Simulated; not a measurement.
## Run report: WH6ClF, molecular dynamics (part 1 of 5)

System: WH6ClF.
Method: RHF/def2-SVP.

It belongs to a series of runs on one base structure; here: dynamics from the highest image of the converged band. Figures and captions count atoms from 1; the log counts them from 0 in places.

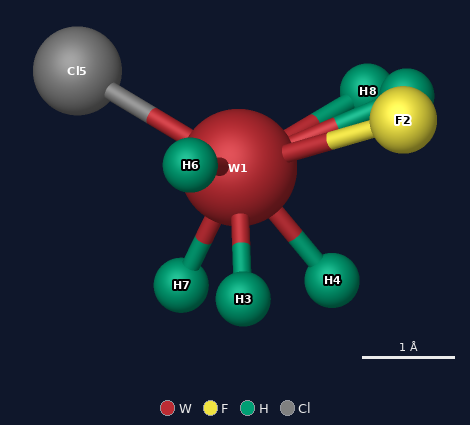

**Figure 1.** The input geometry (ball-and-stick view, seen at a tilt; atoms are numbered from 1 in the order of the input). Sticks mark near contacts.

**Summary**

| quantity | value |
| --- | --- |
| outcome | finished |
| mean temperature over the second half | 1593 K |
| trajectory | 200 steps, 100 fs |
| ensemble | nve |
| temperature in the input | 300.0 K |
| time step | 0.5 fs |
| potential energy (last step) | −17102.4079 eV |
| mean-field energy (last step) | −17102.4079 eV |
| largest force (length of the vector) (last step) | 4.144 eV/Å |
| hardware | 1 thread of Arm Neoverse N1, 24 GiB of memory available, shared host |
| wall time | 11 min |
| peak memory | 0.17 GiB |

**Remarks**

So short a trajectory is not equilibrated.

**Input file**
```yaml
crystal:
  periodic: [false, false, false]
  atoms:
    - { symbol: W, position_ang: [-0.516507, -0.026123, 0.120927] }
    - { symbol: F, position_ang: [0.236403, 0.426222, 2.084038] }
    - { symbol: H, position_ang: [1.063602, -0.156003, -0.341908] }
    - { symbol: H, position_ang: [0.425254, 1.304592, -0.173862] }
    - { symbol: Cl, position_ang: [-2.446178, -0.842291, -0.859008] }
    - { symbol: H, position_ang: [0.2743, -1.446609, 0.532216] }
    - { symbol: H, position_ang: [-0.232678, 0.404197, -1.44495] }
    - { symbol: H, position_ang: [-1.327709, 1.389124, 1.093973] }
    - { symbol: H, position_ang: [-0.646188, 1.143291, 1.735772] }
basis:
  gaussian: { orbitals: def2-SVP }
hamiltonian:
  xc: hf
md:
  timestep: 0.5
  n_steps: 200
  ensemble: nve
  temperature: 300.0
  initial_velocities: maxwell_boltzmann
  seed: 10520
```

Run as:
```bash
dft run input.yaml --threads 1 --pin off --max-ram 2048MiB --backend cpu --events-out ev --progress --plain --runs-dir out
```

**What the program printed**
```
Engine: dft, aarch64-unknown-linux-gnu
Functional definition: HF
  exchange = exact_x
  correlation = 0
996 factors; integrals over basis functions are off by at most 3.3e-4 eV
mean field evaluation 1: about -17098.0042 eV, gradient 3.6e1 eV
mean field evaluation 2: about -17098.1837 eV, gradient 3.6e1 eV
mean field evaluation 4: about -17101.1655 eV, gradient 3.3e0 eV
mean field evaluation 8: about -17101.2203 eV, gradient 1.7e-1 eV
mean field -17101.22079229 eV, -628.4582724928 hartree, gradient 3.2e-5 eV, S^2 0.000000; 0 other end points of the search recorded, 0 dependent functions left out
the calculation of the forces begins
reference -17101.22079229 eV, -628.4582724928 hartree; 23, 23 occupied and 71, 71 virtual orbitals, 996 factors
md step     0: t =     0.00 fs  T =   300.0 K  F+E_penalty+E_count = -17101.22079229 eV  E_kin = 0.271446 eV  conserved = -17100.94934629 eV  (42 SCF iters)
these checks for a lower state are left out or cut short: starts, cluster_reference, orbital_swaps, neighbouring_geometries, increment
996 factors; integrals over basis functions are off by at most 3.4e-4 eV
mean field evaluation 16: about -17101.2168 eV, gradient 1.2e-3 eV
mean field -17101.21684995 eV, -628.4581276145 hartree, gradient 2.5e-5 eV, S^2 0.000000; 0 other end points of the search recorded, 0 dependent functions left out
the calculation of the forces begins
reference -17101.21684995 eV, -628.4581276145 hartree; 23, 23 occupied and 71, 71 virtual orbitals, 996 factors
md step     1: t =     0.50 fs  T =   295.7 K  F+E_penalty+E_count = -17101.21684995 eV  E_kin = 0.267556 eV  conserved = -17100.94929367 eV  (44 SCF iters)
[... from here on the SCF iterations and repeated set-up lines of each step are left out, up to the last step ...]
md step     2: t =     1.00 fs  T =   283.6 K  F+E_penalty+E_count = -17101.20575300 eV  E_kin = 0.256581 eV  conserved = -17100.94917198 eV  (43 SCF iters)
md step     3: t =     1.50 fs  T =   265.7 K  F+E_penalty+E_count = -17101.18938547 eV  E_kin = 0.240384 eV  conserved = -17100.94900184 eV  (45 SCF iters)
md step     4: t =     2.00 fs  T =   244.9 K  F+E_penalty+E_count = -17101.17041190 eV  E_kin = 0.221602 eV  conserved = -17100.94880970 eV  (48 SCF iters)
md step     5: t =     2.50 fs  T =   224.6 K  F+E_penalty+E_count = -17101.15186023 eV  E_kin = 0.203236 eV  conserved = -17100.94862381 eV  (47 SCF iters)
md step     6: t =     3.00 fs  T =   208.0 K  F+E_penalty+E_count = -17101.13667534 eV  E_kin = 0.188205 eV  conserved = -17100.94847030 eV  (47 SCF iters)
md step     7: t =     3.50 fs  T =   197.8 K  F+E_penalty+E_count = -17101.12730761 eV  E_kin = 0.178938 eV  conserved = -17100.94836961 eV  (46 SCF iters)
md step     8: t =     4.00 fs  T =   195.7 K  F+E_penalty+E_count = -17101.12539289 eV  E_kin = 0.177059 eV  conserved = -17100.94833389 eV  (47 SCF iters)
md step     9: t =     4.50 fs  T =   202.5 K  F+E_penalty+E_count = -17101.13156150 eV  E_kin = 0.183194 eV  conserved = -17100.94836722 eV  (47 SCF iters)
md step    10: t =     5.00 fs  T =   217.6 K  F+E_penalty+E_count = -17101.14538376 eV  E_kin = 0.196918 eV  conserved = -17100.94846608 eV  (48 SCF iters)
md step    11: t =     5.50 fs  T =   239.6 K  F+E_penalty+E_count = -17101.16544355 eV  E_kin = 0.216824 eV  conserved = -17100.94861955 eV  (44 SCF iters)
md step    12: t =     6.00 fs  T =   266.0 K  F+E_penalty+E_count = -17101.18953330 eV  E_kin = 0.240725 eV  conserved = -17100.94880794 eV  (44 SCF iters)
md step    13: t =     6.50 fs  T =   294.0 K  F+E_penalty+E_count = -17101.21498962 eV  E_kin = 0.265990 eV  conserved = -17100.94899929 eV  (45 SCF iters)
md step    14: t =     7.00 fs  T =   320.6 K  F+E_penalty+E_count = -17101.23921163 eV  E_kin = 0.290064 eV  conserved = -17100.94914732 eV  (46 SCF iters)
md step    15: t =     7.50 fs  T =   343.9 K  F+E_penalty+E_count = -17101.26036734 eV  E_kin = 0.311167 eV  conserved = -17100.94920073 eV  (45 SCF iters)
md step    16: t =     8.00 fs  T =   363.6 K  F+E_penalty+E_count = -17101.27812710 eV  E_kin = 0.328997 eV  conserved = -17100.94912964 eV  (45 SCF iters)
md step    17: t =     8.50 fs  T =   381.4 K  F+E_penalty+E_count = -17101.29402512 eV  E_kin = 0.345066 eV  conserved = -17100.94895927 eV  (45 SCF iters)
md step    18: t =     9.00 fs  T =   400.3 K  F+E_penalty+E_count = -17101.31099183 eV  E_kin = 0.362218 eV  conserved = -17100.94877390 eV  (43 SCF iters)
md step    19: t =     9.50 fs  T =   423.7 K  F+E_penalty+E_count = -17101.33205594 eV  E_kin = 0.383391 eV  conserved = -17100.94866490 eV  (45 SCF iters)
md step    20: t =    10.00 fs  T =   453.5 K  F+E_penalty+E_count = -17101.35899972 eV  E_kin = 0.410342 eV  conserved = -17100.94865736 eV  (46 SCF iters)
md step    21: t =    10.50 fs  T =   489.9 K  F+E_penalty+E_count = -17101.39200026 eV  E_kin = 0.443304 eV  conserved = -17100.94869674 eV  (48 SCF iters)
md step    22: t =    11.00 fs  T =   532.4 K  F+E_penalty+E_count = -17101.43044582 eV  E_kin = 0.481736 eV  conserved = -17100.94871023 eV  (47 SCF iters)
md step    23: t =    11.50 fs  T =   580.6 K  F+E_penalty+E_count = -17101.47404147 eV  E_kin = 0.525367 eV  conserved = -17100.94867432 eV  (48 SCF iters)
md step    24: t =    12.00 fs  T =   635.0 K  F+E_penalty+E_count = -17101.52320168 eV  E_kin = 0.574574 eV  conserved = -17100.94862779 eV  (47 SCF iters)
md step    25: t =    12.50 fs  T =   696.1 K  F+E_penalty+E_count = -17101.57850439 eV  E_kin = 0.629868 eV  conserved = -17100.94863643 eV  (47 SCF iters)
md step    26: t =    13.00 fs  T =   763.6 K  F+E_penalty+E_count = -17101.63969783 eV  E_kin = 0.690946 eV  conserved = -17100.94875201 eV  (48 SCF iters)
md step    27: t =    13.50 fs  T =   835.4 K  F+E_penalty+E_count = -17101.70489242 eV  E_kin = 0.755905 eV  conserved = -17100.94898774 eV  (45 SCF iters)
md step    28: t =    14.00 fs  T =   907.4 K  F+E_penalty+E_count = -17101.77036405 eV  E_kin = 0.821059 eV  conserved = -17100.94930463 eV  (45 SCF iters)
md step    29: t =    14.50 fs  T =   974.3 K  F+E_penalty+E_count = -17101.83118892 eV  E_kin = 0.881580 eV  conserved = -17100.94960892 eV  (46 SCF iters)
md step    30: t =    15.00 fs  T =  1031.1 K  F+E_penalty+E_count = -17101.88273892 eV  E_kin = 0.932969 eV  conserved = -17100.94976974 eV  (46 SCF iters)
md step    31: t =    15.50 fs  T =  1075.4 K  F+E_penalty+E_count = -17101.92269929 eV  E_kin = 0.973019 eV  conserved = -17100.94968009 eV  (46 SCF iters)
md step    32: t =    16.00 fs  T =  1108.8 K  F+E_penalty+E_count = -17101.95261228 eV  E_kin = 1.003255 eV  conserved = -17100.94935680 eV  (46 SCF iters)
md step    33: t =    16.50 fs  T =  1136.7 K  F+E_penalty+E_count = -17101.97750390 eV  E_kin = 1.028522 eV  conserved = -17100.94898216 eV  (46 SCF iters)
md step    34: t =    17.00 fs  T =  1165.2 K  F+E_penalty+E_count = -17102.00308829 eV  E_kin = 1.054300 eV  conserved = -17100.94878784 eV  (48 SCF iters)
md step    35: t =    17.50 fs  T =  1197.5 K  F+E_penalty+E_count = -17102.03236434 eV  E_kin = 1.083522 eV  conserved = -17100.94884273 eV  (49 SCF iters)
md step    36: t =    18.00 fs  T =  1233.0 K  F+E_penalty+E_count = -17102.06460756 eV  E_kin = 1.115608 eV  conserved = -17100.94899953 eV  (49 SCF iters)
md step    37: t =    18.50 fs  T =  1269.2 K  F+E_penalty+E_count = -17102.09750413 eV  E_kin = 1.148438 eV  conserved = -17100.94906624 eV  (48 SCF iters)
md step    38: t =    19.00 fs  T =  1305.3 K  F+E_penalty+E_count = -17102.13000897 eV  E_kin = 1.181027 eV  conserved = -17100.94898165 eV  (51 SCF iters)
md step    39: t =    19.50 fs  T =  1342.3 K  F+E_penalty+E_count = -17102.16335244 eV  E_kin = 1.214528 eV  conserved = -17100.94882464 eV  (51 SCF iters)
md step    40: t =    20.00 fs  T =  1382.8 K  F+E_penalty+E_count = -17102.19990504 eV  E_kin = 1.251182 eV  conserved = -17100.94872337 eV  (51 SCF iters)
md step    41: t =    20.50 fs  T =  1428.4 K  F+E_penalty+E_count = -17102.24120933 eV  E_kin = 1.292438 eV  conserved = -17100.94877157 eV  (52 SCF iters)
md step    42: t =    21.00 fs  T =  1478.2 K  F+E_penalty+E_count = -17102.28648334 eV  E_kin = 1.337491 eV  conserved = -17100.94899249 eV  (48 SCF iters)
md step    43: t =    21.50 fs  T =  1528.4 K  F+E_penalty+E_count = -17102.33223694 eV  E_kin = 1.382906 eV  conserved = -17100.94933138 eV  (48 SCF iters)
md step    44: t =    22.00 fs  T =  1573.2 K  F+E_penalty+E_count = -17102.37315892 eV  E_kin = 1.423496 eV  conserved = -17100.94966293 eV  (50 SCF iters)
md step    45: t =    22.50 fs  T =  1607.3 K  F+E_penalty+E_count = -17102.40411578 eV  E_kin = 1.454288 eV  conserved = -17100.94982826 eV  (49 SCF iters)
md step    46: t =    23.00 fs  T =  1627.8 K  F+E_penalty+E_count = -17102.42260235 eV  E_kin = 1.472878 eV  conserved = -17100.94972400 eV  (48 SCF iters)
md step    47: t =    23.50 fs  T =  1636.6 K  F+E_penalty+E_count = -17102.43024947 eV  E_kin = 1.480843 eV  conserved = -17100.94940674 eV  (48 SCF iters)
md step    48: t =    24.00 fs  T =  1638.7 K  F+E_penalty+E_count = -17102.43187077 eV  E_kin = 1.482772 eV  conserved = -17100.94909888 eV  (49 SCF iters)
md step    49: t =    24.50 fs  T =  1639.1 K  F+E_penalty+E_count = -17102.43213265 eV  E_kin = 1.483124 eV  conserved = -17100.94900879 eV  (51 SCF iters)
md step    50: t =    25.00 fs  T =  1639.4 K  F+E_penalty+E_count = -17102.43250568 eV  E_kin = 1.483375 eV  conserved = -17100.94913043 eV  (50 SCF iters)
md step    51: t =    25.50 fs  T =  1637.9 K  F+E_penalty+E_count = -17102.43132023 eV  E_kin = 1.482045 eV  conserved = -17100.94927566 eV  (49 SCF iters)
md step    52: t =    26.00 fs  T =  1632.6 K  F+E_penalty+E_count = -17102.42648373 eV  E_kin = 1.477196 eV  conserved = -17100.94928784 eV  (51 SCF iters)
md step    53: t =    26.50 fs  T =  1623.2 K  F+E_penalty+E_count = -17102.41783611 eV  E_kin = 1.468667 eV  conserved = -17100.94916910 eV  (51 SCF iters)
md step    54: t =    27.00 fs  T =  1611.6 K  F+E_penalty+E_count = -17102.40721284 eV  E_kin = 1.458182 eV  conserved = -17100.94903096 eV  (50 SCF iters)
md step    55: t =    27.50 fs  T =  1600.1 K  F+E_penalty+E_count = -17102.39678352 eV  E_kin = 1.447791 eV  conserved = -17100.94899212 eV  (49 SCF iters)
md step    56: t =    28.00 fs  T =  1589.4 K  F+E_penalty+E_count = -17102.38720607 eV  E_kin = 1.438096 eV  conserved = -17100.94911031 eV  (50 SCF iters)
md step    57: t =    28.50 fs  T =  1577.4 K  F+E_penalty+E_count = -17102.37667208 eV  E_kin = 1.427306 eV  conserved = -17100.94936636 eV  (47 SCF iters)
md step    58: t =    29.00 fs  T =  1560.0 K  F+E_penalty+E_count = -17102.36118988 eV  E_kin = 1.411520 eV  conserved = -17100.94967036 eV  (51 SCF iters)
md step    59: t =    29.50 fs  T =  1532.0 K  F+E_penalty+E_count = -17102.33605083 eV  E_kin = 1.386175 eV  conserved = -17100.94987578 eV  (52 SCF iters)
md step    60: t =    30.00 fs  T =  1490.1 K  F+E_penalty+E_count = -17102.29813057 eV  E_kin = 1.348288 eV  conserved = -17100.94984244 eV  (49 SCF iters)
md step    61: t =    30.50 fs  T =  1435.1 K  F+E_penalty+E_count = -17102.24803876 eV  E_kin = 1.298505 eV  conserved = -17100.94953395 eV  (50 SCF iters)
md step    62: t =    31.00 fs  T =  1372.1 K  F+E_penalty+E_count = -17102.19056092 eV  E_kin = 1.241460 eV  conserved = -17100.94910080 eV  (49 SCF iters)
md step    63: t =    31.50 fs  T =  1308.0 K  F+E_penalty+E_count = -17102.13232803 eV  E_kin = 1.183529 eV  conserved = -17100.94879918 eV  (48 SCF iters)
md step    64: t =    32.00 fs  T =  1248.1 K  F+E_penalty+E_count = -17102.07803207 eV  E_kin = 1.129273 eV  conserved = -17100.94875919 eV  (49 SCF iters)
md step    65: t =    32.50 fs  T =  1193.2 K  F+E_penalty+E_count = -17102.02851828 eV  E_kin = 1.079657 eV  conserved = -17100.94886150 eV  (50 SCF iters)
md step    66: t =    33.00 fs  T =  1142.3 K  F+E_penalty+E_count = -17101.98247770 eV  E_kin = 1.033592 eV  conserved = -17100.94888595 eV  (50 SCF iters)
md step    67: t =    33.50 fs  T =  1095.2 K  F+E_penalty+E_count = -17101.93966909 eV  E_kin = 0.990937 eV  conserved = -17100.94873194 eV  (48 SCF iters)
md step    68: t =    34.00 fs  T =  1054.4 K  F+E_penalty+E_count = -17101.90249652 eV  E_kin = 0.954029 eV  conserved = -17100.94846785 eV  (48 SCF iters)
md step    69: t =    34.50 fs  T =  1024.3 K  F+E_penalty+E_count = -17101.87505310 eV  E_kin = 0.926813 eV  conserved = -17100.94823963 eV  (49 SCF iters)
md step    70: t =    35.00 fs  T =  1008.7 K  F+E_penalty+E_count = -17101.86090217 eV  E_kin = 0.912734 eV  conserved = -17100.94816805 eV  (50 SCF iters)
md step    71: t =    35.50 fs  T =  1008.9 K  F+E_penalty+E_count = -17101.86116532 eV  E_kin = 0.912866 eV  conserved = -17100.94829958 eV  (50 SCF iters)
md step    72: t =    36.00 fs  T =  1022.5 K  F+E_penalty+E_count = -17101.87377107 eV  E_kin = 0.925177 eV  conserved = -17100.94859423 eV  (49 SCF iters)
md step    73: t =    36.50 fs  T =  1044.6 K  F+E_penalty+E_count = -17101.89410524 eV  E_kin = 0.945173 eV  conserved = -17100.94893196 eV  (48 SCF iters)
md step    74: t =    37.00 fs  T =  1069.6 K  F+E_penalty+E_count = -17101.91693055 eV  E_kin = 0.967782 eV  conserved = -17100.94914813 eV  (48 SCF iters)
md step    75: t =    37.50 fs  T =  1093.9 K  F+E_penalty+E_count = -17101.93894435 eV  E_kin = 0.989824 eV  conserved = -17100.94912060 eV  (49 SCF iters)
md step    76: t =    38.00 fs  T =  1118.1 K  F+E_penalty+E_count = -17101.96058154 eV  E_kin = 1.011699 eV  conserved = -17100.94888290 eV  (49 SCF iters)
md step    77: t =    38.50 fs  T =  1145.8 K  F+E_penalty+E_count = -17101.98540469 eV  E_kin = 1.036758 eV  conserved = -17100.94864708 eV  (46 SCF iters)
md step    78: t =    39.00 fs  T =  1180.7 K  F+E_penalty+E_count = -17102.01691735 eV  E_kin = 1.068287 eV  conserved = -17100.94863034 eV  (49 SCF iters)
md step    79: t =    39.50 fs  T =  1223.0 K  F+E_penalty+E_count = -17102.05539450 eV  E_kin = 1.106562 eV  conserved = -17100.94883267 eV  (48 SCF iters)
md step    80: t =    40.00 fs  T =  1269.7 K  F+E_penalty+E_count = -17102.09786238 eV  E_kin = 1.148813 eV  conserved = -17100.94904898 eV  (48 SCF iters)
md step    81: t =    40.50 fs  T =  1317.4 K  F+E_penalty+E_count = -17102.14106330 eV  E_kin = 1.191967 eV  conserved = -17100.94909677 eV  (48 SCF iters)
md step    82: t =    41.00 fs  T =  1365.2 K  F+E_penalty+E_count = -17102.18420295 eV  E_kin = 1.235235 eV  conserved = -17100.94896751 eV  (48 SCF iters)
md step    83: t =    41.50 fs  T =  1415.1 K  F+E_penalty+E_count = -17102.22918070 eV  E_kin = 1.280394 eV  conserved = -17100.94878694 eV  (49 SCF iters)
md step    84: t =    42.00 fs  T =  1469.9 K  F+E_penalty+E_count = -17102.27872684 eV  E_kin = 1.330026 eV  conserved = -17100.94870054 eV  (48 SCF iters)
md step    85: t =    42.50 fs  T =  1531.1 K  F+E_penalty+E_count = -17102.33413491 eV  E_kin = 1.385339 eV  conserved = -17100.94879578 eV  (51 SCF iters)
md step    86: t =    43.00 fs  T =  1596.8 K  F+E_penalty+E_count = -17102.39386354 eV  E_kin = 1.444791 eV  conserved = -17100.94907280 eV  (50 SCF iters)
md step    87: t =    43.50 fs  T =  1662.3 K  F+E_penalty+E_count = -17102.45352055 eV  E_kin = 1.504075 eV  conserved = -17100.94944561 eV  (51 SCF iters)
md step    88: t =    44.00 fs  T =  1721.3 K  F+E_penalty+E_count = -17102.50724635 eV  E_kin = 1.557485 eV  conserved = -17100.94976112 eV  (50 SCF iters)
md step    89: t =    44.50 fs  T =  1768.6 K  F+E_penalty+E_count = -17102.55012977 eV  E_kin = 1.600269 eV  conserved = -17100.94986063 eV  (51 SCF iters)
md step    90: t =    45.00 fs  T =  1802.5 K  F+E_penalty+E_count = -17102.58062147 eV  E_kin = 1.630932 eV  conserved = -17100.94968988 eV  (50 SCF iters)
md step    91: t =    45.50 fs  T =  1825.6 K  F+E_penalty+E_count = -17102.60125290 eV  E_kin = 1.651867 eV  conserved = -17100.94938620 eV  (51 SCF iters)
md step    92: t =    46.00 fs  T =  1842.7 K  F+E_penalty+E_count = -17102.61650568 eV  E_kin = 1.667308 eV  conserved = -17100.94919774 eV  (53 SCF iters)
md step    93: t =    46.50 fs  T =  1856.6 K  F+E_penalty+E_count = -17102.62915672 eV  E_kin = 1.679913 eV  conserved = -17100.94924393 eV  (54 SCF iters)
md step    94: t =    47.00 fs  T =  1866.8 K  F+E_penalty+E_count = -17102.63854189 eV  E_kin = 1.689152 eV  conserved = -17100.94939037 eV  (54 SCF iters)
md step    95: t =    47.50 fs  T =  1871.2 K  F+E_penalty+E_count = -17102.64248985 eV  E_kin = 1.693084 eV  conserved = -17100.94940609 eV  (55 SCF iters)
md step    96: t =    48.00 fs  T =  1869.5 K  F+E_penalty+E_count = -17102.64072145 eV  E_kin = 1.691528 eV  conserved = -17100.94919326 eV  (51 SCF iters)
md step    97: t =    48.50 fs  T =  1865.1 K  F+E_penalty+E_count = -17102.63639884 eV  E_kin = 1.687561 eV  conserved = -17100.94883829 eV  (54 SCF iters)
md step    98: t =    49.00 fs  T =  1863.8 K  F+E_penalty+E_count = -17102.63491343 eV  E_kin = 1.686396 eV  conserved = -17100.94851711 eV  (55 SCF iters)
md step    99: t =    49.50 fs  T =  1870.9 K  F+E_penalty+E_count = -17102.64122833 eV  E_kin = 1.692835 eV  conserved = -17100.94839325 eV  (57 SCF iters)
md step   100: t =    50.00 fs  T =  1888.5 K  F+E_penalty+E_count = -17102.65735025 eV  E_kin = 1.708779 eV  conserved = -17100.94857109 eV  (53 SCF iters)
md step   101: t =    50.50 fs  T =  1913.8 K  F+E_penalty+E_count = -17102.68075353 eV  E_kin = 1.731664 eV  conserved = -17100.94908948 eV  (54 SCF iters)
md step   102: t =    51.00 fs  T =  1938.6 K  F+E_penalty+E_count = -17102.70398263 eV  E_kin = 1.754069 eV  conserved = -17100.94991371 eV  (54 SCF iters)
md step   103: t =    51.50 fs  T =  1950.3 K  F+E_penalty+E_count = -17102.71556452 eV  E_kin = 1.764658 eV  conserved = -17100.95090634 eV  (54 SCF iters)
md step   104: t =    52.00 fs  T =  1935.0 K  F+E_penalty+E_count = -17102.70261874 eV  E_kin = 1.750865 eV  conserved = -17100.95175365 eV  (55 SCF iters)
md step   105: t =    52.50 fs  T =  1883.5 K  F+E_penalty+E_count = -17102.65607736 eV  E_kin = 1.704207 eV  conserved = -17100.95187069 eV  (71 SCF iters)
md step   106: t =    53.00 fs  T =  1800.0 K  F+E_penalty+E_count = -17102.57929557 eV  E_kin = 1.628714 eV  conserved = -17100.95058133 eV  (72 SCF iters)
md step   107: t =    53.50 fs  T =  1711.0 K  F+E_penalty+E_count = -17102.49625420 eV  E_kin = 1.548122 eV  conserved = -17100.94813210 eV  (70 SCF iters)
md step   108: t =    54.00 fs  T =  1655.9 K  F+E_penalty+E_count = -17102.44495461 eV  E_kin = 1.498286 eV  conserved = -17100.94666849 eV  (74 SCF iters)
md step   109: t =    54.50 fs  T =  1655.7 K  F+E_penalty+E_count = -17102.44619586 eV  E_kin = 1.498066 eV  conserved = -17100.94813005 eV  (74 SCF iters)
md step   110: t =    55.00 fs  T =  1687.8 K  F+E_penalty+E_count = -17102.47825493 eV  E_kin = 1.527164 eV  conserved = -17100.95109139 eV  (77 SCF iters)
md step   111: t =    55.50 fs  T =  1706.3 K  F+E_penalty+E_count = -17102.49662446 eV  E_kin = 1.543853 eV  conserved = -17100.95277166 eV  (74 SCF iters)
```
